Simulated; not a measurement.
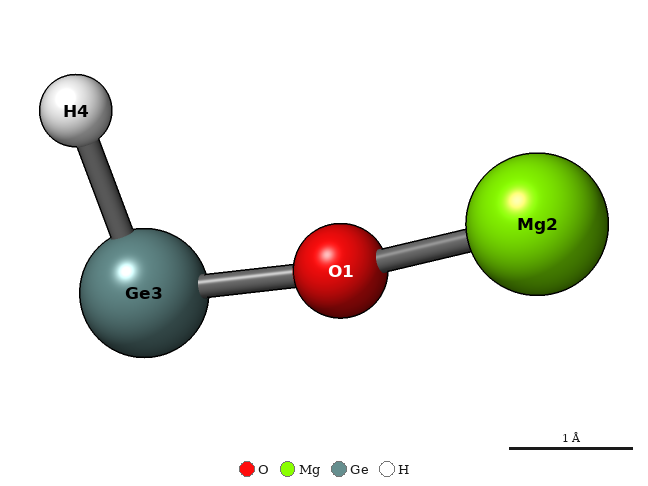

Numbered structure. State: neutral, doublet. The geometry was computed by an optimisation with PBE0-D4/def2-TZVP. No frequency run is at hand to confirm it as a minimum.

List the bonds and their lengths.

```tsv
bond	length (Å)
O1–Mg2	1.814
O1–Ge3	1.748
Ge3–H4	1.630
```

Run time: the PBE0-D4/def2-TZVP run behind this (4 atoms in its input) took 43 s of wall time on 2 threads of Arm Neoverse V1. The host was shared, and the program was a development build.
